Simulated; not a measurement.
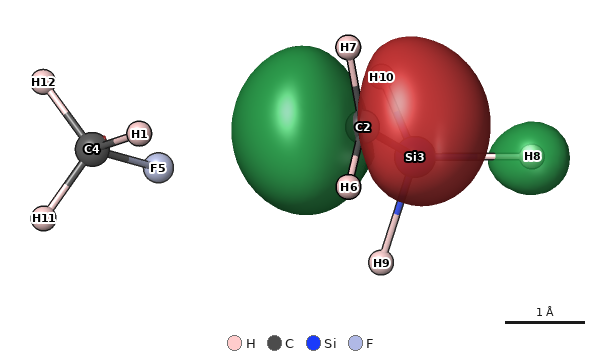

CH3F···CH5Si (doublet). One frontier orbital at ±0.15 Å⁻³ᐟ² (green and red are the two phases), seen from one side.

The product side of a reaction path; geometry: PBE0-D4/def2-TZVP.

The calculation used an electronic-structure code, UKS PBE0-D4/def2-TZVPP.

Input file:

```
crystal:
  periodic: [false, false, false]
  atoms:
    - {symbol: H, position_ang: [-0.076985, -1.847146, 0.077813]}
    - {symbol: C, position_ang: [0.542754, 0.617166, 1.428902]}
    - {symbol: Si, position_ang: [0.173838, 1.915184, 0.174093]}
    - {symbol: C, position_ang: [-0.449171, -2.031840, -0.932452]}
    - {symbol: F, position_ang: [-0.614770, -0.823551, -1.573477]}
    - {symbol: H, position_ang: [1.529577, 0.179561, 1.543992]}
    - {symbol: H, position_ang: [-0.192091, 0.278623, 2.152737]}
    - {symbol: H, position_ang: [0.457152, 3.267942, 0.741433]}
    - {symbol: H, position_ang: [1.032774, 1.743371, -1.024994]}
    - {symbol: H, position_ang: [-1.260521, 1.880882, -0.208531]}
    - {symbol: H, position_ang: [0.269767, -2.634822, -1.491376]}
    - {symbol: H, position_ang: [-1.412124, -2.545272, -0.888140]}
basis:
  gaussian: {orbitals: def2-TZVPP}
magnetization: {spin_polarized: true, initial_magnetization: 1}
hamiltonian: {xc: pbe0, dispersion: d4}
output: {orbitals: {seedname: orbitals}}
```

Command:

```sh
dft run in.yaml --threads 8 --pin off --events-out ev --progress --plain --max-ram 19148MiB
```

Which orbital is it: HOMO (β) or LUMO (β)?

Answer. The LUMO (β), at −2.26 eV. By Hirshfeld shares it lies mainly on C2 (about 60 %), Si3 (about 15 %), H7 (about 5 %) and H6 (about 5 %).

Time and hardware: the PBE0-D4/def2-TZVPP run behind this (12 atoms in its input) needed 2.8 s on 8 threads of Arm Neoverse V1. The host was shared, so the time is rough. The program was a development build.
